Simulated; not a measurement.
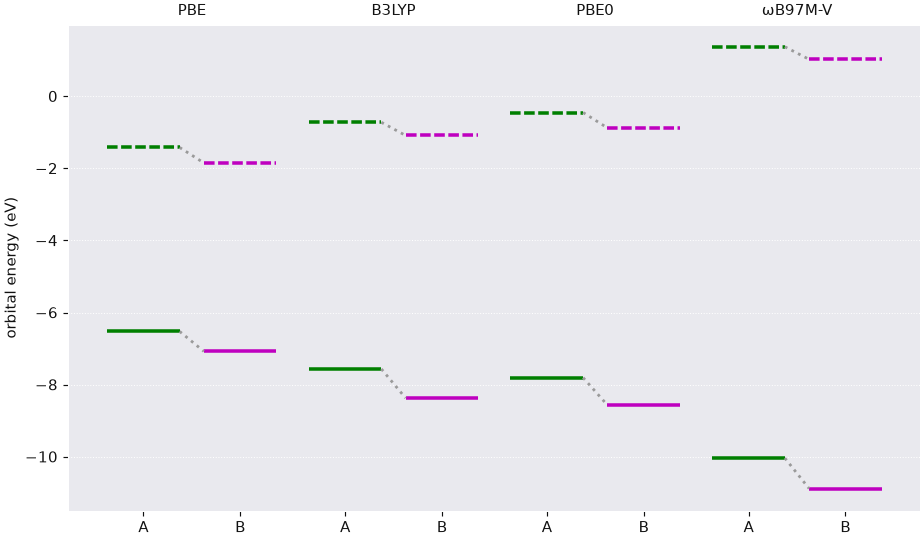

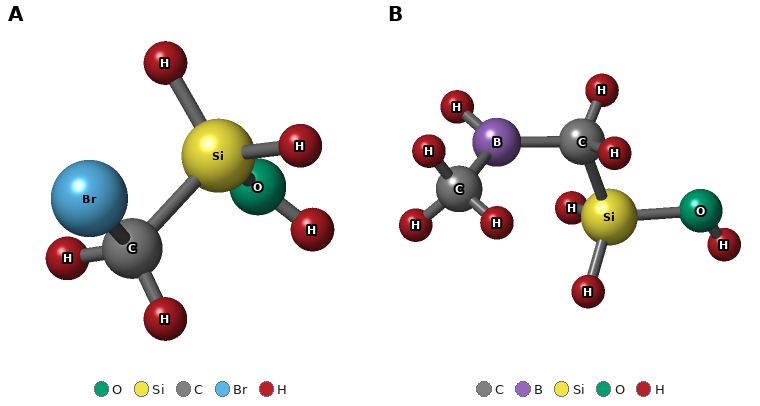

One change: A, CH₅BrOSi (SMILES O[SiH2]CBr), becomes B, C₂H₉BOSi (SMILES CBC[SiH2]O). Br on C is replaced by CH₄B (bound through B). HOMO (solid) and LUMO (dashed) computed in def2-TZVPP at PBE0-D4/def2-TZVP geometries, both minima by their frequencies, gas phase. Empty levels above zero depend strongly on the basis.

Question: What does the change do to HOMO and LUMO?

Answer: PBE: the HOMO falls by 0.55 eV, the LUMO falls by 0.43 eV, and the separation goes from 5.10 to 5.23 eV. B3LYP: the HOMO falls by 0.81 eV, the LUMO falls by 0.36 eV, and the separation goes from 6.84 to 7.28 eV. PBE0: the HOMO falls by 0.76 eV, the LUMO falls by 0.42 eV, and the separation goes from 7.36 to 7.69 eV. ωB97M-V: the HOMO falls by 0.84 eV, the LUMO falls by 0.35 eV, and the separation goes from 11.41 to 11.91 eV.

Question: Do the functionals agree on the effect?

Answer: They agree on the direction for both levels; the HOMO shift lies between −0.84 and −0.55 eV and the LUMO shift between −0.43 and −0.35 eV, while the separations themselves differ by up to 6.7 eV between functionals.

Caveats: one conformer of each flexible molecule.
